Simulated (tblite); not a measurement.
# C5H16BNSi2: frequency calculation

C5H16BNSi2, SMILES [SiH3]N([SiH3])B1CCCCC1, computed with GFN2-xTB harmonic vibrations, gas phase (tblite 0.8.0).

It belongs to a series of runs on one base structure; here: H on B replaced by N(SiH3)2.

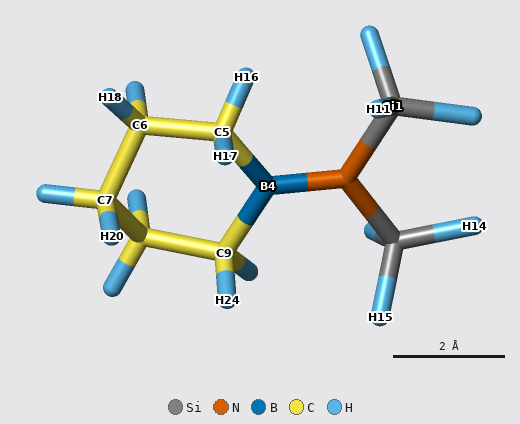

*The structure as given in the input (stick view, seen at a tilt; atoms are numbered from 1 in the order of the input).*

Key numbers

```tsv
quantity	value
outcome	converged
total energy	−722.9296 eV
zero-point energy	124.0490 kcal/mol
hardware	1 CPU thread, shared host
wall time	1.5 s
peak memory	0.18 GiB
```

Input file
```
{"job": {"kind": "ir", "xc": "GFN2-xTB", "basis": "xTB"}, "charge": 0, "multiplicity": 1}
Si    -2.400101    -0.803797     1.739074
N     -1.683440     0.101134     0.411468
Si    -2.719380     1.014400    -0.678346
B     -0.276668     0.087957     0.213896
C      0.697009    -0.668190     1.218499
C      2.030017    -1.097506     0.595036
C      2.653419     0.030282    -0.220463
C      1.763284     0.391672    -1.404356
C      0.408417     0.939163    -0.941936
H     -3.829326    -0.501173     1.774878
H     -1.783292    -0.376371     2.997033
H     -2.209051    -2.237651     1.500144
H     -2.686752     0.383606    -2.001595
H     -4.081143     0.977796    -0.149353
H     -2.258437     2.403647    -0.727745
H      0.232925    -1.540554     1.684963
H      0.913514     0.026700     2.038318
H      2.724863    -1.415566     1.377908
H      1.861882    -1.955037    -0.061976
H      2.790843     0.908752     0.414340
H      3.636987    -0.279347    -0.583093
H      2.269197     1.127557    -2.036046
H      1.601427    -0.504164    -2.009385
H      0.566619     1.949007    -0.545920
H     -0.233748     1.061828    -1.817517
```

The first line tells a small driver script what to run in tblite; the rest is the geometry in Å.

Command:
```bash
OMP_NUM_THREADS=1 python <driver script> task.json out
```

Log
```
mode    cm-1     km/mol
  1      26.0      0.00
  2      46.0      0.10
  3     136.9      2.73
  4     138.5      0.09
  5     154.3      0.03
  6     184.4      0.16
  7     216.1      2.04
  8     229.0      1.43
  9     309.1      0.60
 10     309.8      2.07
 11     346.8      2.98
 12     402.3      2.78
 13     404.1      0.19
 14     490.8      2.55
 15     560.8      0.81
 16     573.0      0.34
 17     588.2     56.72
 18     607.9    154.67
 19     646.8     77.65
 20     686.7      3.16
 21     766.8    156.77
 22     767.3     79.89
 23     774.6      7.96
 24     789.4    431.99
 25     792.6    181.28
 26     806.8    314.06
 27     833.9    201.11
 28     847.8    312.87
 29     892.3      5.34
 30     897.9     27.62
 31     923.7    120.34
 32     942.2      9.20
 33     982.4     96.08
 34    1023.6     23.61
 35    1058.2      3.62
 36    1095.7      0.06
 37    1118.9    120.49
 38    1143.1      3.38
 39    1178.5     41.66
 40    1209.2     54.92
 41    1223.0     54.49
 42    1248.1      0.04
 43    1270.1    249.26
 44    1304.0      8.98
 45    1328.0    213.84
 46    1342.7      4.89
 47    1358.0      0.84
 48    1360.6      8.77
 49    1475.0      3.00
 50    1475.8      0.81
 51    1490.1      0.09
 52    1497.7      0.21
 53    1510.6      0.02
 54    2219.1    156.18
 55    2227.5    465.69
 56    2232.8    187.85
 57    2241.3    444.75
 58    2258.8      1.69
 59    2279.7    550.05
 60    2919.6      5.60
 61    2922.4     47.76
 62    2941.5     55.64
 63    2944.3     75.42
 64    2954.9     15.85
 65    2961.3     13.88
 66    2964.4    110.24
 67    2969.2    111.76
 68    2972.9     77.94
 69    2977.7    138.96
```

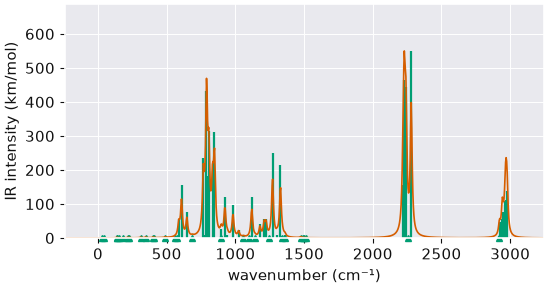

*Harmonic infrared spectrum, unscaled: sticks (degenerate modes added up, dark ones marked on the axis) with a Lorentzian envelope of 16 cm⁻¹ full width, scaled to the tallest stick.*

69 modes from 26 to 2978 cm⁻¹, none imaginary. The strongest line is at 2280 cm⁻¹ (550 km/mol).

Hardware used: one thread of Arm Neoverse V1. The machine was shared with other jobs.
